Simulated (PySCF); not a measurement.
The calculation's input:

```
{"job": {"kind": "nmr", "xc": "PBE0", "basis": "pcSseg-1"}, "charge": 0, "multiplicity": 1}
C     -2.438642     0.686649    -0.105786
C     -1.324927     0.420045     0.906795
C     -0.242679    -0.440874     0.296589
C      0.840541     0.151376    -0.246841
O      1.852327    -0.457259    -0.859384
C      2.919271     0.361003    -1.289887
C     -0.528075    -1.861636     0.331395
O     -1.463367    -2.385060     0.858415
Cl     0.652164    -2.890500    -0.501564
H     -2.874695    -0.252078    -0.435530
H     -3.220881     1.291257     0.345358
H     -2.047910     1.212579    -0.974152
H     -1.744188    -0.104375     1.765594
H     -0.901036     1.365374     1.248039
H      0.904185     1.236946    -0.185677
H      3.569063    -0.275308    -1.886989
H      3.478975     0.753868    -0.435886
H      2.561115     1.194312    -1.901185
```

Command:

```sh
OMP_NUM_THREADS=1 python probes_run.py task.json out
```

Geometry: GFN2-xTB.

Computed with PBE0/pcSseg-1, SCF density, gas phase, non-relativistic (PySCF).

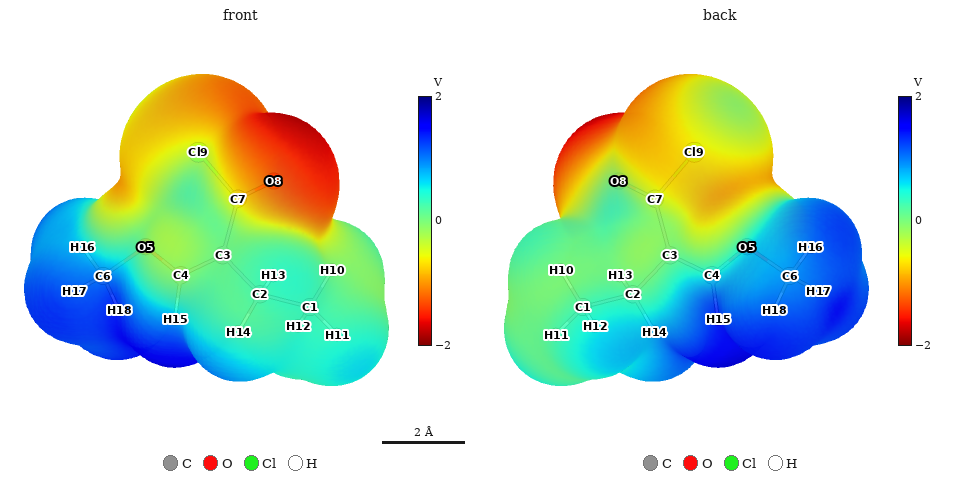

C6H9ClO2 (SMILES CC/C(=C/OC)C(=O)Cl). The electrostatic potential painted on the density surface at 0.002 e/bohr³, seen from the front and from behind; red is negative and blue positive.

### Describe the electrostatic potential map.

The most negative region (about −1.8 V) lies over O8, the most positive (about +1.6 V) over H15. O8 is a likely acceptor of a hydrogen bond.

### What dipole moment does the calculation give?

Its dipole moment is 6.00 D.

The PBE0/pcSseg-1 NMR shielding run behind this (18 atoms in its input) needed 41 s on one thread of Arm Neoverse V2, with a peak memory of 0.93 GiB. The host was shared with other jobs, which can slow a run.
